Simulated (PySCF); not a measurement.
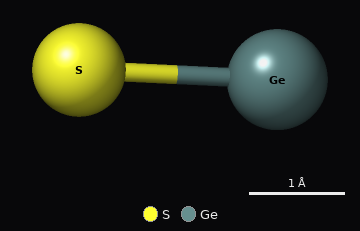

This is the input geometry for a relaxation of GeS. The picture is a ball-and-stick view, seen at a tilt.

The start comes from GFN2-xTB. Its atoms were then displaced at random by about 0.03 Å.

Theory: PBE0-D3(BJ)/def2-SVP geometry optimisation, gas phase in PySCF.

```xyz
2

S     1.0817   -0.0840    0.0087
Ge   -1.0320   -0.0037   -0.0309
```

Predict the outcome.

The largest moves after the best rigid fit, 0.049 Å, are those of S1 and Ge2. By element the largest moves are Ge 0.049 Å, S 0.049 Å. Near-neighbour distances that change, for instance: S1–Ge2 2.116 → 2.018 Å. After 2 geometry steps the energy has fallen by 2.78 kcal/mol.

The structure at the end:

```xyz
2

S     1.0331   -0.0821    0.0078
Ge   -0.9834   -0.0056   -0.0300
```

The PBE0-D3(BJ)/def2-SVP geometry optimisation behind this (2 atoms in its input) took 4.1 s of wall time on one thread of Intel Xeon Platinum 8488C, with a peak memory of 0.25 GiB. The host was shared, so the time is rough.
